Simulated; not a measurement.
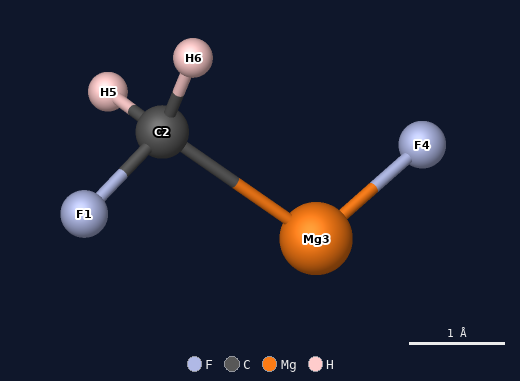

This is the input geometry for a relaxation of CH$_{2}$F$_{2}$Mg. Style: ball-and-stick. Shown at a tilt.

The run was meant to prepare an end point of a later path (torsion) calculation, from a guessed geometry; whether the relaxed structure still is that end point isn't judged here.

Theory: RKS PBE-D4/def2-SVP.

Input file:
```yaml
crystal:
  periodic: [false, false, false]
  atoms:
    - { symbol: F, position_ang: [-1.24438, 1.31848, 0.1411] }
    - { symbol: C, position_ang: [-0.05951, 0.62346, 0.0874] }
    - { symbol: Mg, position_ang: [-0.54682, -1.37586, -0.24585] }
    - { symbol: F, position_ang: [0.86414, -2.35149, -0.29608] }
    - { symbol: H, position_ang: [0.53592, 1.03379, -0.73055] }
    - { symbol: H, position_ang: [0.45065, 0.75162, 1.04399] }
basis:
  gaussian: { orbitals: def2-SVP }
hamiltonian:
  xc: pbe
  dispersion: d4
relax:
  f_tol: 0.015
  max_steps: 40
```

Launched with:
```bash
dft run input.yaml --threads 1 --pin off --max-ram 2048MiB --backend cpu --events-out ev --progress --plain --runs-dir out
```

### What does the optimiser find from here?

The atom that moves furthest after the best rigid fit is F4 (1.04 Å). By element the largest moves are F 1.04 Å, Mg 0.70 Å, H 0.60 Å, C 0.40 Å. Some distances before and after: F1–Mg3 2.810 → 2.087 Å, F1–C2 1.375 → 1.536 Å, Mg3–F4 1.716 → 1.776 Å, C2–H5 1.092 → 1.109 Å. Bond angles that change, for instance: C2–Mg3–F4 111.0° → 179.1°, F1–C2–Mg3 106.8° → 68.9°, Mg3–C2–H6 111.2° → 125.5°. After 18 geometry steps the energy has fallen by 82.9 kJ/mol. Largest force component: 1.5 eV/Å at the start, 0.008 eV/Å at the end.

Final geometry:

```xyz
6

F    -1.1927    0.3977    0.0046
C     0.2736    0.8356    0.1365
Mg    0.1303   -1.2065   -0.1732
F     0.0367   -2.9602   -0.4378
H     0.4167    1.5989   -0.6548
H     0.3354    1.3346    1.1247
```

The end point in the same view:

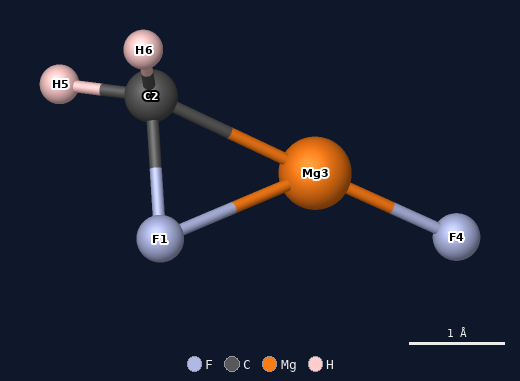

The PBE-D4/def2-SVP relaxation behind this (6 atoms in its input) took 47 s of wall time on one thread of Intel Xeon at 2.7 GHz, with a peak memory of 0.14 GiB. The host was shared, and the program was a development build.
